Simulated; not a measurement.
# C₃N (doublet): what the fields show

```xyz
4

C     0.0000    0.0000   -0.7017
C     0.0000    0.0000    0.6746
C     0.0000    0.0000    1.8911
N     0.0000    0.0000   -1.8640
```

Geometry: PBE0-D3(BJ)/def2-SVP; ⟨S²⟩ = 0.81, above the pure value of 0.75.

All numbers below come from isolated molecule in a Gaussian basis; Kohn-Sham density functional theory, functional PBE0.

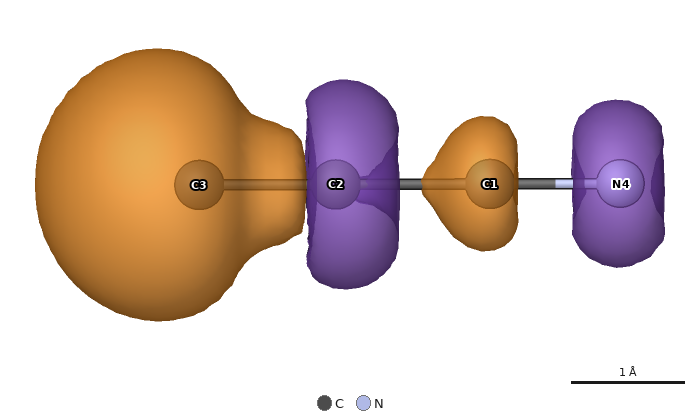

Figure 1. Isosurfaces of the spin density (α minus β) at +0.03 (orange) and −0.03 e/Å³ (purple), seen from one side.

Which atoms carry the spin?

Answer. The unpaired spin (1 electron) lies mostly on C3 (about 1.2), in electrons by Hirshfeld's partition, with opposite, polarisation-induced spin on N4 and C2.

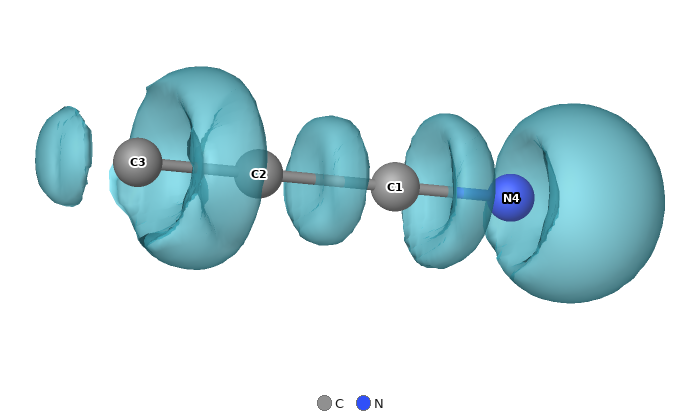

Figure 2. Isosurface of the ELF at 0.8 (cyan), seen from one side. Core shells and regions of very low density are left out.

Identify the bonds, lone pairs and shells in this picture.

Answer. The surface consists of two regions between bonded C–C atoms (shared pairs), one region between bonded C–N atoms (shared pairs), one lobe on C, pointing away from the bonds (non-bonding electrons) and one lobe on N, pointing away from the bonds (non-bonding electrons). Profiles from the grid: C–N (1.16 Å): the ELF peaks at about 0.85 between the atoms: a multiple bond. C–C (1.22 Å): the ELF peaks at about 0.80 between the atoms (a multiple bond).

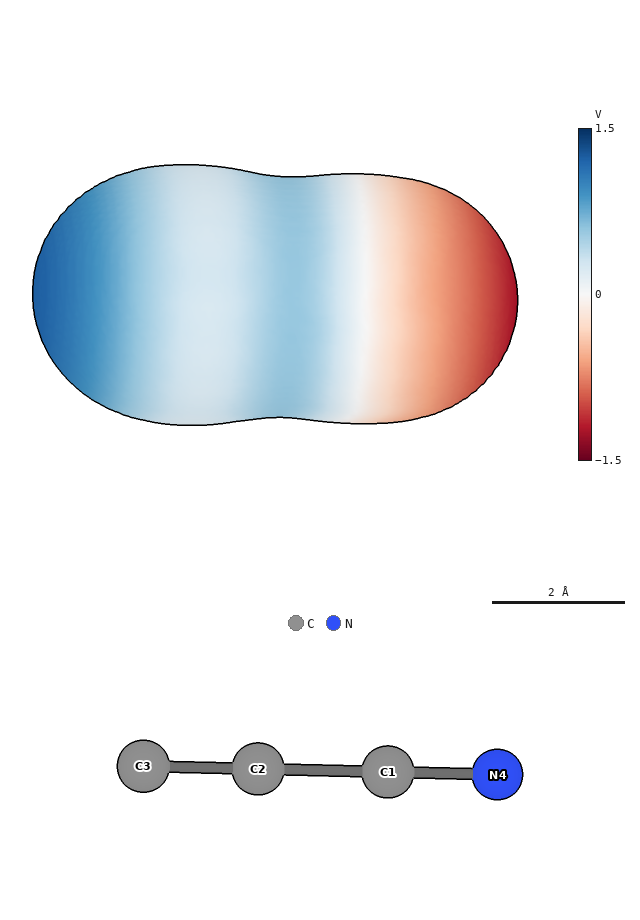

Figure 3. The electrostatic potential painted on the density surface at 0.001 e/bohr³, seen at a tilt; red is negative and blue positive. The bare structure is drawn below in the same view.

Which sites attract a positive test charge, and which a negative one?

Answer. A positive charge is drawn to the negative regions and a negative charge to the positive ones. The most negative region (about −1.3 V, or −30 kcal/mol for a unit charge) lies over N4, the most positive (about +1.2 V, or +28 kcal/mol for a unit charge) over C3. N4 is a likely acceptor of a hydrogen bond.

What dipole moment does the calculation give?

Answer. Its dipole moment is 2.97 D.

The run behind this (4 atoms in its input) needed 13 s of wall time on one thread of Arm Neoverse V2. Command: `dft run input.yaml --threads 1 --pin off --max-ram 2610MiB --events-out events.jsonl --progress --plain --runs-dir runs`. The host was shared, and the program was a development build.
